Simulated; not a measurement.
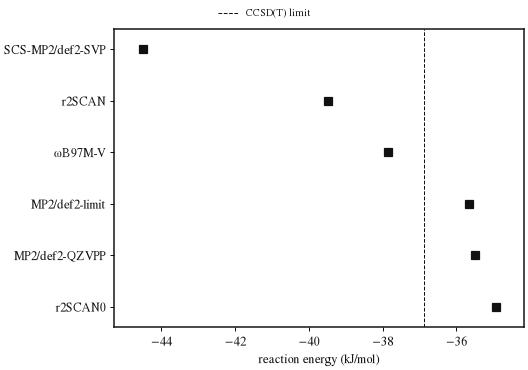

Electronic reaction energy of CH₅Sb ([CH3][SbH2]) + SiH₄O (O[SiH3]) → SiSbH₅O ([SiH3][O][SbH2]) + CH₄ (C) (SMILES in brackets) at several levels (functionals in def2-TZVPP unless a basis is named), isolated molecules at PBE0-D4 triple-zeta geometries, minima by their frequencies, no zero-point or thermal terms. The line is frozen-core CCSD(T) at the basis limit (MP2 extrapolated from triple and quadruple zeta, plus CCSD(T) less MP2 in a smaller set). No dispersion term is added to r2SCAN and r2SCAN0. The distance of SCS-MP2/def2-SVP and MP2/def2-QZVPP to the limit includes basis error. Core potentials past Kr.

Q: What do zero-point energy and temperature add?

A: Zero-point change −2.1 kJ/mol; at 298.15 K and 1 bar the CCSD(T) limit plus thermal terms gives an enthalpy of reaction of −36.5 and a free energy of −36.0 kJ/mol (harmonic PBE0-D4 modes, ideal gas).

Q: Give the values.

A:
```csv
level,kJ/mol,less CCSD(T) limit
SCS-MP2/def2-SVP,−44.5,−7.6
r2SCAN,−39.5,−2.6
ωB97M-V,−37.9,−1.0
MP2/def2-limit,−35.7,1.2
MP2/def2-QZVPP,−35.5,1.4
r2SCAN0,−34.9,2.0
CCSD(T) limit,−36.9,0.0
```

Known limits of this run: outer-core shells are correlated without core-valence functions, which makes the correlated values less sure; spin-orbit coupling is left out, and with Sb it can shift these values.
